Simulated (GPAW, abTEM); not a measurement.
## Janus WSeS monolayer: independent atoms against a DFT potential

Question: image and diffraction simulations usually add up neutral spherical atoms. How large is the error for a Janus WSeS monolayer, in scanning-probe images and phase-contrast images?

The sheet lies in the middle of a cell with vacuum above and below. All numbers are calculated.

## Step 1: Relax the structure

The density hangs on the geometry, so the atoms and the in-plane cell are relaxed first, with the symmetry held. The cutoff is set higher than for the density because stress converges slowly with plane waves.

Settings: GPAW 26.7.0, PBE, 750 eV, 8×8×1 k-points, Fermi–Dirac width 0.05 eV, BFGS to 0.02 eV/Å.

```text
cell
1.0
     3.180000000    0.000000000    0.000000000
    -1.590000000    2.753960784    0.000000000
     0.000000000   -0.000000000   12.340000000
W S Se
1 1 1
Direct
0.000000000 0.000000000 0.500000000
0.666666667 0.333333333 0.627228525
0.666666667 0.333333333 0.372771475
```

```console
$ OMP_NUM_THREADS=1 mpirun -n 4 gpaw python run.py > gpaw.log
```

```text
BFGS:    0      -20.910034        3.437756
BFGS:    1      -21.161006        1.232035
BFGS:    2      -21.217911        0.434641
BFGS:    3      -21.228912        0.213892
...
BFGS:    7      -21.231462        0.065626
BFGS:    8      -21.231580        0.036637
BFGS:    9      -21.231607        0.006977
cell  3.2518 3.2518 12.3400  90.00 90.00 120.00
volume 113.003 A^3, largest force 0.007 eV/A, largest stress 0.00 GPa
```

After 9 steps the area has changed by +4.6 % and the energy by -0.322 eV; the largest stress left is 0.00 GPa (averaged over the vacuum too). It took 1.8 min on 4 cores of Arm Neoverse N1 (shared host), peak memory 1 GiB.

Shortest distances after relaxation: S–W 2.427 Å, Se–W 2.542 Å, S–Se 3.251 Å, S–S 3.252 Å.

## Step 2: Density and charge transfer

Fast electrons feel the potential of the nuclei and of all the electrons, so the PAW density is rebuilt with its core regions. Subtracting spherical free atoms from the same code cancels the cores and leaves the deformation density Δρ, the part due to bonding.

Settings: PBE, 600 eV, 9×9×1 k-points, Fermi–Dirac width 0.05 eV; primitive cell of 3 atoms.

```console
$ OMP_NUM_THREADS=1 mpirun -n 4 gpaw python run.py > gpaw.log
```

```text
|iter:   1|       0s |  -21.517188 | +0.09 |       |
|iter:   2|       1s |  -21.470436 | -1.57 | -1.19 |
|iter:   3|       1s |  -21.328466 | -1.48 | -1.23 |
...
|iter:  11|       6s |  -21.227316c| -6.68 | -5.03c|
|iter:  12|       7s |  -21.227316c| -7.14 | -5.50c|
|iter:  13|       8s |  -21.227316c| -7.53c| -6.09c|
```

```text
grid (40, 40, 140)  electrons 124.000  moved by bonding 0.661 e
deformation density beyond 0.5 A of the nuclei: max 0.146, min -0.115 e/A^3
atom        x       y       z   Voronoi charge  moment
W 1    0.0000  0.0000  0.5047      0.153       0.00
S 2    0.6667  0.3333  0.6294     -0.109       0.00
Se3    0.6667  0.3333  0.3659     -0.044       0.00
mean inner potential of superposed free atoms 10.481 V
total magnetic moment 0.000 muB
```

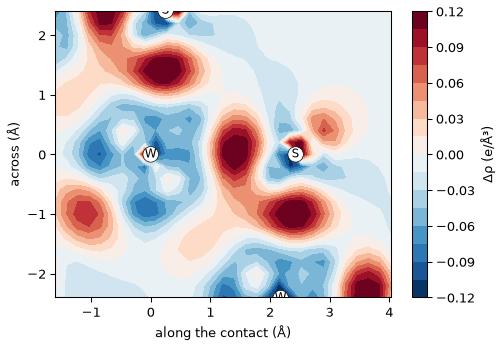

Deformation density in a plane through the shortest contact of the W atom at the origin; red gains electrons, blue loses them.

S gains most (-0.11 e) and W loses most (+0.15 e), as electronegativity suggests. Such charges fall far short of formal ones, since overlapping free atoms already put density on their neighbours. Along the shortest contact from the W atom at the map's origin, W–S at 2.43 Å, Δρ is +0.11 e/Å³ at the midpoint and highest, +0.14, 1.45 Å from W (points within 0.5 Å of a nucleus left out): a bond charge, the mark of covalency, pulled towards S. At the midpoints of other shortest contacts it is +0.10 (W–Se, 2.54 Å), -0.01 (S–Se, 3.25 Å) and 0.00 (Se–Se, 3.25 Å) e/Å³. Point values carry grid noise of about 0.01 e/Å³. The printed inner potential is divided by a volume that includes the vacuum. The run needed 13 iterations, 15 s.

## Step 3: The functional ladder

The same geometry is run with other functionals, to see whether the bonding signal is larger than the spread between approximations. Free atoms are LDA for LDA and PBE otherwise; meta-GGAs and hybrids keep PBE cores. Any other changed setting is in the row's label.

```csv
run,q(S) (e),moved (e),time
PBE,-0.109,0.661,15 s
LDA,-0.102,0.632,13 s
r2SCAN,-0.119,0.705,32 s
```

The charge moved by bonding spans 0.632 to 0.705 e. Times are from shared hosts.

## Step 4: Scanning probe: integrated centre of mass and ABF

The integrated centre-of-mass signal follows the projected potential of a thin sample, so it responds to any shift of charge; annular bright field is given beside it. The probe is focused on the sheet.

Settings: abTEM 1.0.9, 60 kV, 4×3×1 cells, grid 96×123, 12 slices, atoms at rest, semi-angle 25 mrad, ABF 12–25 mrad, Gaussian source blur σ = 0.35 Å; iCOM in arbitrary units. Columns, named by their atoms per repeat: W (0.00, 0.00), SeS (1.63, 0.94), void (0.00, 1.88) Å; 'void' is a point in the widest open channel.

```csv
column,"iCOM − void, atoms",bonded,change (%),"ABF, atoms (%)",bonded (%)
W,0.0263,0.0263,-0.1,68.44,68.43
SeS,0.0297,0.0291,-2.1,69.19,69.22
```

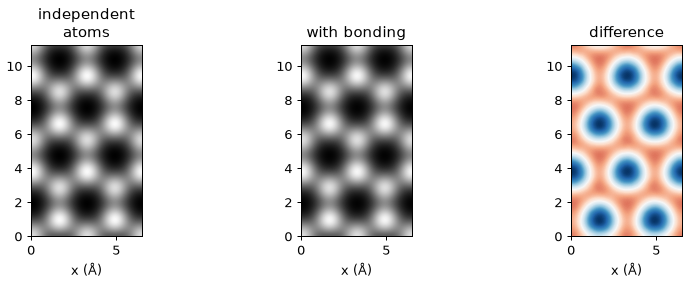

iCOM images: the first two share a grey scale; the difference (red positive) reaches 1 % of the image's range.

Against the void, SeS changes by -2.1 % and W by -0.1 %. Screening by site charges alone doesn't account for these signs and sizes; the redistribution between atoms, bonds and voids matters as well. At these points the largest ABF change is 0.028 % of the beam. Time: 8.9 s.

## Step 5: Phase-contrast images through focus

Defocus sets how strongly, and with which sign, the lens passes each spatial frequency; bonding changes the potential mostly at the lowest ones. Defocus counts from the exit plane, 5.9 Å below the sheet's middle.

Settings: abTEM 1.0.9, 60 kV, 3×2×1 cells, grid 123×142, 12 slices, atoms at rest, Cs -8 μm, focal spread 40 Å, aperture 35 mrad; positive defocus is underfocus. Intensity relative to vacuum, independent atoms / with bonding. Columns, named by their atoms per repeat: W (0.00, 0.00), SeS (1.63, 0.94), void (0.00, 1.88) Å; 'void' is a point in the widest open channel.

```csv
defocus (Å),W,SeS,void
-200,0.922 / 0.921,0.872 / 0.874,1.130 / 1.126
-130,0.980 / 0.984,1.044 / 1.037,0.569 / 0.571
-40,1.065 / 1.067,1.149 / 1.143,0.834 / 0.837
130,0.969 / 0.968,0.923 / 0.925,1.141 / 1.137
200,0.962 / 0.966,1.035 / 1.027,0.534 / 0.536
```

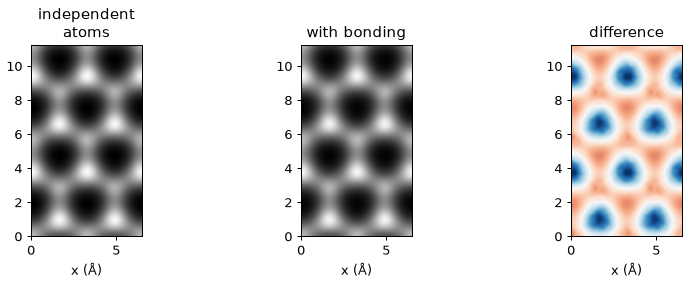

Images at -40 Å defocus: the first two share a grey scale; the difference (red positive) reaches 2 % of the image's range.

The largest change at any listed point, and its share of that image's contrast range (maximum minus minimum): 0.004 (2 %) at -200 Å, 0.007 (1 %) at -130 Å, 0.006 (2 %) at -40 Å, 0.004 (2 %) at 130 Å, 0.008 (1 %) at 200 Å.

## Step 6: Answer

Putting the DFT potential in place of independent atoms changes iCOM column contrast by -2.1 to -0.1 % and phase contrast by up to 2 % of its range. The shortest bond, W–S, has Δρ = +0.11 e/Å³ at its midpoint, a covalent bond charge. Limits: the bonding term is static and added to Lobato atoms; no inelastic scattering; no dipole correction for the polar sheet.

[Outputs are excerpts: Python notices, other lines and further rows are left out; steps that failed or that the build refused (PBEsol, TPSS) are not shown.]

[Logs are printed without paths, hosts, clocks, repeated set-up lines and the standing remarks that a program may print on its own settings, such as how far it seeks lower states.]
